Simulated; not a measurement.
# 1T-HgI2 monolayer in a perpendicular field, part 2 of 3

Wanted: the out-of-plane response of the 1T-HgI2 monolayer. A positive field points along +c.

Plane-wave DFT, PBEsol-D3(BJ), built-in PAW (the session's first sound run).

So far. Step 2 (Relaxing the slab): The lattice constant a goes from 3.708 to 4.188 Å.

**3. Atoms held, field 0**

A sawtooth potential applies the field, turning back in the middle of the vacuum. With the dipole correction the typed value is the field outside the slab. The induced dipole is small, so the SCF threshold is tight.

The cell differs from the one that the last finished run ended in (c 37.371 → 21.487 Å).

File input.yaml:

```yaml
crystal:
  lattice:
    - [4.1878384585, 0.0, 0.0]
    - [-2.0939192293, 3.626774492, 0.0]
    - [0.0, 0.0, 21.4867655785]
  atoms:
    - { symbol: I, position: [0.6666666667, 0.3333333333, 0.4188624838] }
    - { symbol: Hg, position: [0.0, 0.0, 0.5] }
    - { symbol: I, position: [0.3333333333, 0.6666666667, 0.5811375162] }
kpoints:
  mp_grid: { grid: [18, 18, 1] }
  band_path:
    path: [[0, 0, 0], [0.5, 0, 0], [0.33333333, 0.33333333, 0], [0, 0, 0]]
    npoints: 16
hamiltonian:
  xc: pbesol
  dispersion: d3bj
scf:
  occupations: { method: fermi_dirac, width: 0.05 }
  convergence: { dr2_threshold: 1.0e-10 }
efield:
  axis: 3
  dipole_correction: true
  ramp_position: 0.97
  ramp_width: 0.06
  amplitude: 0
output:
  dos: { projected: true, e_range: [-6, 5] }
  bader: true
  write_potential: true
  write_density: true
  volumetric_format: npy
  elf: true
```

On the command line:

```console
> dft run input.yaml --threads 4 --pin off --max-ram 6144MiB --backend cpu --events-out ev --progress --plain --runs-dir out
```

Numbers of over 12 decimals in the logs are rounded to 6 here.

The program printed:

```text
[...]
Crystal: 3 atoms, lattice volume = 326.348 Å³
Basis set: ecut = 420 eV, 6281 PW (Γ)
Bands: 33, of which v1, the nominal top of the filled ones, is band 27 counted from 1 (26 counted from 0)
Symmetry: 6 space group operations
k-points: 37 of 324 (time reversal used)
[...]
SCF iter   1: F=—  HF=-28533.912391 eV  |F-HF|=—  |Δ(HF+E_count)|=         —  Δρ=1.63e-3  dr2=6.61e-3  ethr=1.77e-3  p=0.000 e·Å  D=6.63e-15 V/Å  ΔV_dip=-0.00 eV  dr2_dipole=1.56e-9  V_vac-E_F(+/−)=5.28/5.28 eV  ⟨swp⟩=12.7  Hψ=7232  notcnv=0  defer=17
efield: sawtooth ramp at fractional position 0.9700 (set: `efield.ramp_position`, or a place that a band, a saddle search or an elastic batch's reference lends), width 0.0600; the density the first Hamiltonian is built on has a dipole p = 0.000 e·Å; the dipole correction subtracts the counter field D = 6.63e-15 V/Å, which shifts the + side's vacuum level by -0.00 eV against the − side's; the planar-averaged density in the ramp window peaks in size at 7.9e-6 e/Å³
[...]
SCF iter   2: F=—  HF=-28533.912058 eV  |F-HF|=—  |Δ(HF+E_count)|=   3.32e-4  Δρ=6.80e-4  dr2=1.33e-3  ethr=1.22e-5  p=0.000 e·Å  D=1.03e-5 V/Å  ΔV_dip=-0.00 eV  dr2_dipole=6.72e-9  V_vac-E_F(+/−)=5.28/5.28 eV  ⟨swp⟩=2.4  Hψ=2697  notcnv=0  defer=42
[...]
SCF iter  10: F=-28533.912200 eV  HF=-28533.912200 eV  |F-HF|=7.28e-12  |Δ(HF+E_count)|=  1.49e-10  Δρ=5.21e-8  dr2=8.81e-12  ethr=1.00e-12  p=0.000 e·Å  D=5.07e-8 V/Å  ΔV_dip=-0.00 eV  dr2_dipole=2.01e-13  V_vac-E_F(+/−)=5.25/5.25 eV  ⟨swp⟩=11.9  Hψ=4019  notcnv=0
SCF 1 converged in 10 iterations: F = -28533.912200 eV  dr2 = 8.81e-12
[...]
NSCF: frozen V_eff on 49 k-points
efield: sawtooth ramp at fractional position 0.9700 (kept from the solve that this one continues, or follows in the run), width 0.0600; the density the first Hamiltonian is built on has a dipole p = 0.000 e·Å; the dipole correction subtracts the counter field D = 5.07e-8 V/Å, which shifts the + side's vacuum level by -0.00 eV against the − side's; the planar-averaged density in the ramp window peaks in size at 6.6e-6 e/Å³
[...]
SCF converged after 10 iterations
Free energy (F): -28533.912200 eV
[...]
Internal energy: -28533.912200 eV  (E = F + TS)
E sigma→0 (E₀):  -28533.912200 eV
Entropy (-TS):   -0.000000 eV (-0.000 meV/atom)
Fermi energy:    -1.045601 eV
Dipole field:    D = -0.000000 V/Å  (p = -0.000001 e·Å, saw-weighted, corrected)
Work function:   Φ+ = 5.2509 eV   Φ− = 5.2509 eV
Levels:          The Fermi level and band energies are counted from a zero that moves with the ramp; work functions are not
[...]
--- Band table (eV; the first three rows and the last of 37) ---
  k-point 0: bands = [... 23 lower, -2.3413, -2.3413, -1.7046, -1.7046, 0.2045, 2.4702, 3.8786, 3.8818, ... 2 higher]
  k-point 1: bands = [... 23 lower, -2.4821, -2.3737, -1.8313, -1.7186, 0.3031, 2.6235, 3.8265, 3.9043, ... 2 higher]
  k-point 2: bands = [... 23 lower, -2.8195, -2.4679, -2.1491, -1.7549, 0.4997, 2.9697, 3.6659, 3.9792, ... 2 higher]
  k-point 36: bands = [... 23 lower, -4.3306, -4.2320, -2.4817, -2.4817, 0.1815, 3.9927, 3.9927, 5.5967, ... 2 higher]
--- Bader charges: 3 sites ---
  site symbol  charge [e]  shift [e]
     0      I     -0.2036     0.0000
     1     Hg      0.4072     0.0000
     2      I     -0.2036     0.0000
  estimated error of the sums over rays = 5.1e-4 e
```

It took 21 s on 4 threads of Arm Neoverse V2, shared host; peak memory 0.81 GiB.

Numbers from this step:

```
dipole along the normal            : -7.61e-7 e·Å
gap along the path                 : 1.291 eV
smallest direct gap along the path : 1.564 eV
ionisation energy, upper face      : 5.910 eV
electron affinity, upper face      : 4.619 eV
gap, the smaller of path and mesh  : 1.291 eV
```

Running mean over a fixed 2.5 Å (it still follows the layers) of the planar mean; the ramp of the sawtooth is left out. Electron's electrostatic potential energy less the Fermi level against z:

| z (Å) | electron's electrostatic potential energy less the Fermi level (eV) |
| --- | --- |
| 4 | 5.25 |
| 6 | 5.21 |
| 8 | 2.00 |
| 10 | -3.45 |
| 12 | -2.48 |
| 14 | 3.28 |
| 16 | 5.24 |
| 18 | 5.25 |

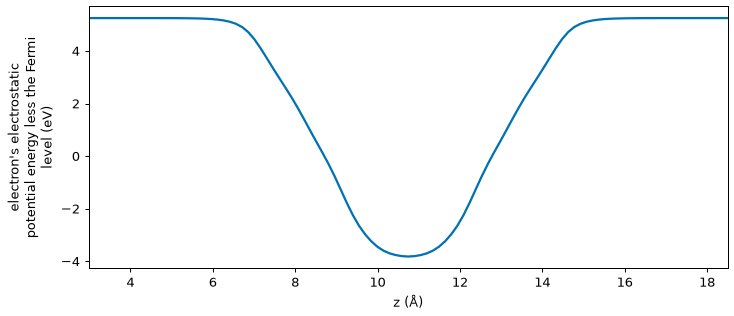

Electron's electrostatic potential energy less the Fermi level against z.

The density of states has structure finer than the step of the table below, so its rows give means over 0.5 eV, whole bins alone (the curve runs from -6 to 2.63 eV). Peaks (eV: height): -5.26: 7.57, -2.66: 7.50, -2.00: 5.74, -1.40: 9.39, -1.15: 11.6, 1.22: 6.91, 1.66: 6.31.

Density of states against energy, zero at the Fermi level of the run, which the smearing sets inside the gap; means over each step:

```csv
energy (eV),density of states (states/eV a cell)
-5.5,1.09
-5.0,2.80
-4.5,0
-4.0,0.794
-3.5,1.65
-3.0,2.27
-2.5,3.85
-2.0,2.61
-1.5,4.52
-1.0,4.06
-0.5,0.228
0.0,0
0.5,0.195
1.0,1.88
1.5,2.05
2.0,0
```

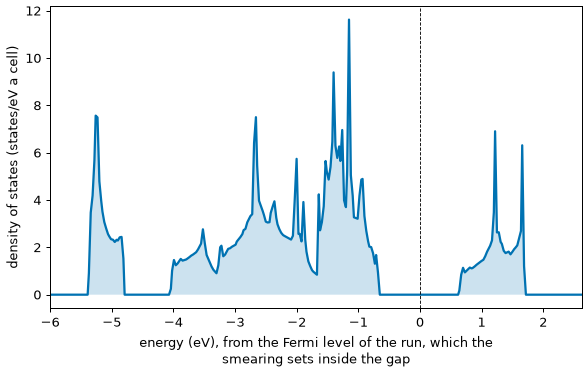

Density of states, plotted against energy.

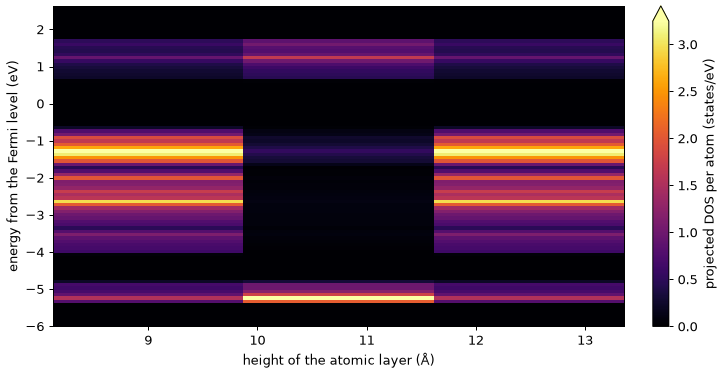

Projected DOS per atom over height of the atomic layer and energy from the Fermi level. Layers: I Hg I from below.

The electronic bands at the labelled points (eV, zero at the Fermi level of the run, which the smearing sets inside the gap):

```
point  band 24  band 25  band 26  band 27  band 28  band 29  band 30  band 31
    Γ    -1.30    -1.30    -0.66    -0.66     1.25     3.52     4.92     4.93
    M    -2.67    -2.35    -1.23    -0.93     0.63     4.01     5.14     5.57
    K    -3.29    -3.19    -1.44    -1.44     1.23     5.04     5.04     6.64
    Γ    -1.30    -1.30    -0.66    -0.66     1.25     3.52     4.92     4.93
```

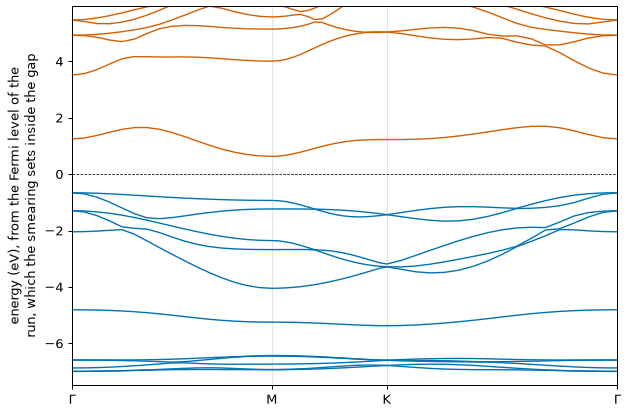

Electronic bands along the path; lines of filled and empty bands in two colours.

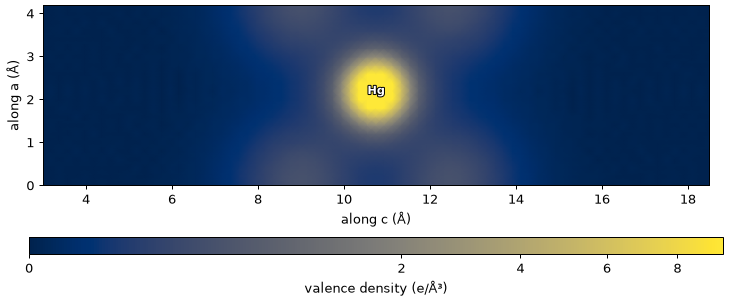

Valence density in the ca plane at fractional y = 0.000, with atoms of Hg within 0.2 Å of it. It is the smooth field of the valence electrons, not physical close to the nuclei. The map starts off the cell's origin, so that atoms lie inside it. The colour scale is stretched toward low values. The far vacuum is left out of the map.

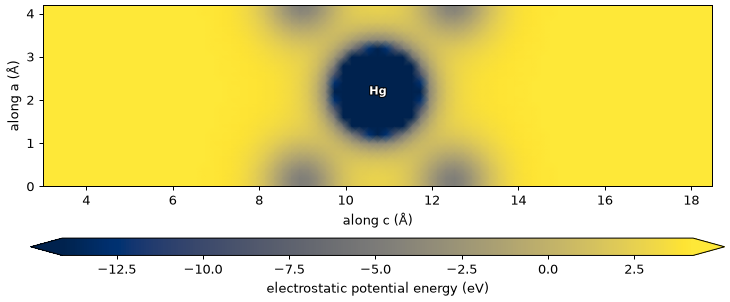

Electrostatic potential energy in the ca plane at fractional y = 0.000, with atoms of Hg within 0.2 Å of it. With pseudopotentials it is smooth inside the atoms' cores, unlike the true potential. The map starts off the cell's origin, so that atoms lie inside it. The far vacuum is left out of the map.

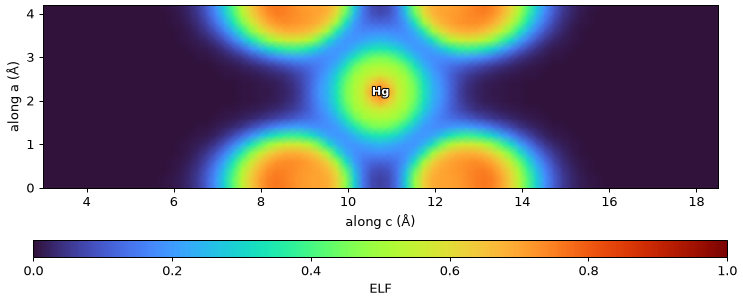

ELF in the ca plane at fractional y = 0.000, with atoms of Hg within 0.2 Å of it. It is the smooth field of the valence electrons, not physical close to the nuclei. The map starts off the cell's origin, so that atoms lie inside it. The far vacuum is left out of the map.

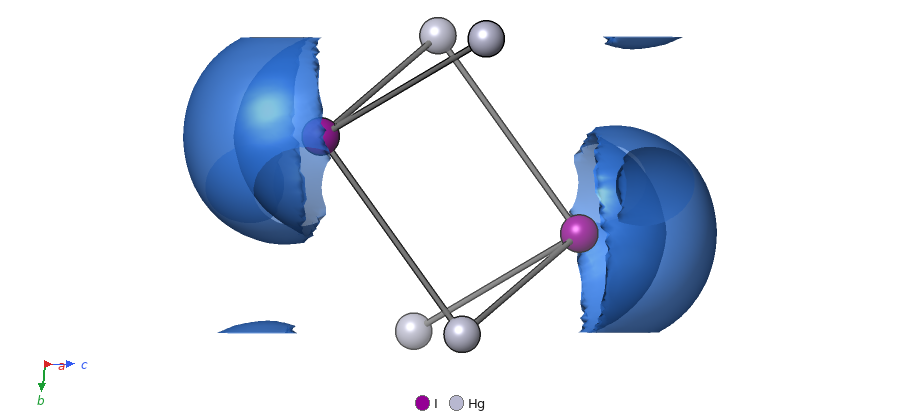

Surface of ELF = 0.72.

The gap is 1.29 eV, with the valence edge 5.91 eV and the conduction edge 4.62 eV under the upper vacuum level. Spin-orbit coupling, left out in this run, matters for the bands of elements this heavy.

**4. Single point, field 0.1 V/Å**

input.yaml: that of step 3 with these lines changed.

```diff
@@ -25,6 +25,4 @@
   ramp_width: 0.06
-  amplitude: 0
+  amplitude: 0.1
 output:
-  dos: { projected: true, e_range: [-6, 5] }
-  bader: true
   write_potential: true
@@ -32,2 +30 @@
   volumetric_format: npy
-  elf: true
```

The program printed:

```text
[...]
Crystal: 3 atoms, lattice volume = 326.348 Å³
Basis set: ecut = 420 eV, 6281 PW (Γ)
Bands: 33, of which v1, the nominal top of the filled ones, is band 27 counted from 1 (26 counted from 0)
Symmetry: 6 space group operations
k-points: 37 of 324 (time reversal used)
[...]
k-point 0: bands = [... 23 lower, -2.3421, -2.3421, -1.7048, -1.7048, 0.2037, 2.4694, 3.6007, 4.1159, ... 2 higher]
  k-point 1: bands = [... 23 lower, -2.4829, -2.3744, -1.8315, -1.7188, 0.3023, 2.6225, 3.6065, 4.0587, ... 2 higher]
  k-point 2: bands = [... 23 lower, -2.8201, -2.4686, -2.1493, -1.7551, 0.4990, 2.9677, 3.5799, 3.9512, ... 2 higher]
  k-point 36: bands = [... 23 lower, -4.3292, -4.2324, -2.4884, -2.4759, 0.1810, 3.9856, 3.9973, 5.5913, ... 2 higher]
[key lines of the parts left out:]
SCF converged after 11 iterations
Free energy (F): -28533.914568 eV
Fermi energy:    -1.045969 eV
Dipole field:    D = 0.026255 V/Å  (p = 0.047351 e·Å, saw-weighted, corrected)
```

Wall time 19 s (4 threads); peak memory 0.8 GiB; 72 s of CPU time.

The dipole is 0.0474 e·Å, and the gap 1.291 eV.

**5. Atoms held, field -0.1 V/Å**

input.yaml: that of step 4 with these lines changed.

```diff
@@ -25,3 +25,3 @@
   ramp_width: 0.06
-  amplitude: 0.1
+  amplitude: -0.1
 output:
```

The program printed:

```text
[...]
Crystal: 3 atoms, lattice volume = 326.348 Å³
Basis set: ecut = 420 eV, 6281 PW (Γ)
Bands: 33, of which v1, the nominal top of the filled ones, is band 27 counted from 1 (26 counted from 0)
Symmetry: 6 space group operations
k-points: 37 of 324 (time reversal used)
[...]
k-point 0: bands = [... 23 lower, -2.3421, -2.3421, -1.7048, -1.7048, 0.2037, 2.4694, 3.6007, 4.1159, ... 2 higher]
  k-point 1: bands = [... 23 lower, -2.4829, -2.3744, -1.8315, -1.7188, 0.3023, 2.6225, 3.6065, 4.0587, ... 2 higher]
  k-point 2: bands = [... 23 lower, -2.8201, -2.4686, -2.1493, -1.7551, 0.4990, 2.9677, 3.5799, 3.9512, ... 2 higher]
  k-point 36: bands = [... 23 lower, -4.3292, -4.2324, -2.4884, -2.4759, 0.1810, 3.9856, 3.9973, 5.5913, ... 2 higher]
[key lines of the parts left out:]
SCF converged after 11 iterations
Free energy (F): -28533.914568 eV
Fermi energy:    -1.045969 eV
Dipole field:    D = -0.026255 V/Å  (p = -0.047351 e·Å, saw-weighted, corrected)
```

Run time: 20 s. Hardware: 4 threads; peak memory 0.8 GiB.

The dipole is -0.0474 e·Å, and the gap 1.291 eV.

**6. Atoms held, field 0.2 V/Å**

input.yaml: that of step 5 with these lines changed.

```diff
@@ -25,3 +25,3 @@
   ramp_width: 0.06
-  amplitude: -0.1
+  amplitude: 0.2
 output:
```

The program printed:

```text
[...]
Crystal: 3 atoms, lattice volume = 326.348 Å³
Basis set: ecut = 420 eV, 6281 PW (Γ)
Bands: 33, of which v1, the nominal top of the filled ones, is band 27 counted from 1 (26 counted from 0)
Symmetry: 6 space group operations
k-points: 37 of 324 (time reversal used)
[...]
k-point 0: bands = [... 23 lower, -2.3445, -2.3445, -1.7053, -1.7053, 0.2012, 2.4666, 3.2765, 4.1605, ... 2 higher]
  k-point 1: bands = [... 23 lower, -2.4852, -2.3768, -1.8321, -1.7195, 0.2998, 2.6192, 3.2972, 4.1009, ... 2 higher]
  k-point 2: bands = [... 23 lower, -2.8217, -2.4709, -2.1499, -1.7558, 0.4967, 2.9598, 3.3517, 3.8869, ... 2 higher]
  k-point 36: bands = [... 23 lower, -4.3291, -4.2338, -2.4958, -2.4708, 0.1795, 3.9761, 3.9995, 5.5740, ... 2 higher]
[key lines of the parts left out:]
SCF converged after 11 iterations
Free energy (F): -28533.921671 eV
Fermi energy:    -1.047071 eV
Dipole field:    D = 0.052518 V/Å  (p = 0.094717 e·Å, saw-weighted, corrected)
```

Elapsed: 20 s, on 4 threads; peak memory 0.8 GiB; 77 s of CPU time.

The dipole is 0.0947 e·Å, and the gap 1.290 eV.

**7. Atoms held, field -0.2 V/Å**

input.yaml: that of step 6 with these lines changed.

```diff
@@ -25,3 +25,3 @@
   ramp_width: 0.06
-  amplitude: 0.2
+  amplitude: -0.2
 output:
```

The program printed:

```text
[...]
Crystal: 3 atoms, lattice volume = 326.348 Å³
Basis set: ecut = 420 eV, 6281 PW (Γ)
Bands: 33, of which v1, the nominal top of the filled ones, is band 27 counted from 1 (26 counted from 0)
Symmetry: 6 space group operations
k-points: 37 of 324 (time reversal used)
[...]
k-point 0: bands = [... 23 lower, -2.3445, -2.3445, -1.7053, -1.7053, 0.2012, 2.4666, 3.2765, 4.1605, ... 2 higher]
  k-point 1: bands = [... 23 lower, -2.4852, -2.3768, -1.8321, -1.7195, 0.2998, 2.6192, 3.2972, 4.1009, ... 2 higher]
  k-point 2: bands = [... 23 lower, -2.8217, -2.4709, -2.1499, -1.7558, 0.4967, 2.9598, 3.3517, 3.8869, ... 2 higher]
  k-point 36: bands = [... 23 lower, -4.3291, -4.2338, -2.4958, -2.4708, 0.1795, 3.9761, 3.9995, 5.5740, ... 2 higher]
[key lines of the parts left out:]
SCF converged after 11 iterations
Free energy (F): -28533.921671 eV
Fermi energy:    -1.047071 eV
Dipole field:    D = -0.052518 V/Å  (p = -0.094717 e·Å, saw-weighted, corrected)
```

Run time: 21 s. Hardware: 4 threads; peak memory 0.79 GiB.

The dipole is -0.0947 e·Å, and the gap 1.290 eV.

**8. Single point, field 0.35 V/Å**

input.yaml: that of step 7 with these lines changed.

```diff
@@ -25,4 +25,6 @@
   ramp_width: 0.06
-  amplitude: -0.2
+  amplitude: 0.35
 output:
+  dos: { projected: true, e_range: [-6, 5] }
+  bader: true
   write_potential: true
@@ -30 +32,2 @@
   volumetric_format: npy
+  elf: true
```

The program printed:

```text
[...]
Crystal: 3 atoms, lattice volume = 326.348 Å³
Basis set: ecut = 420 eV, 6281 PW (Γ)
Bands: 33, of which v1, the nominal top of the filled ones, is band 27 counted from 1 (26 counted from 0)
Symmetry: 6 space group operations
k-points: 37 of 324 (time reversal used)
[...]
k-point 2: bands = [... 23 lower, -2.8261, -2.4772, -2.1515, -1.7577, 0.4904, 2.7997, 2.9972, 3.6932, ... 2 higher]
  k-point 36: bands = [... 23 lower, -4.3311, -4.2376, -2.5083, -2.4646, 0.1752, 3.9570, 3.9979, 5.5178, ... 2 higher]
--- Bader charges: 3 sites ---
  site symbol  charge [e]  shift [e]
     0      I     -0.2272     0.0000
     1     Hg      0.4070     0.0000
     2      I     -0.1798     0.0000
  estimated error of the sums over rays = 5.4e-4 e
[key lines of the parts left out:]
SCF converged after 11 iterations
Free energy (F): -28533.941211 eV
Fermi energy:    -1.050125 eV
Dipole field:    D = 0.091945 V/Å  (p = 0.165825 e·Å, saw-weighted, corrected)
```

It took 23 s on 4 threads; peak memory 0.81 GiB; 90 s of CPU time.

The dipole is 0.166 e·Å, and the gap 1.287 eV.

[end of part 2 of 3]

[Logs are printed without paths, hosts, clocks, repeated set-up lines and the standing remarks that a program may print on its own settings, such as how far it seeks lower states.]

[Hosts, paths, dates, database ids (printed as entryN), source tags and the programs' standing remarks are cut or masked in the printed files.]

[Maps of the electrostatic potential energy from the program leave out the sawtooth potential of an applied field or a dipole correction, so their vacuum need not be flat; planar profiles and work functions include it.]
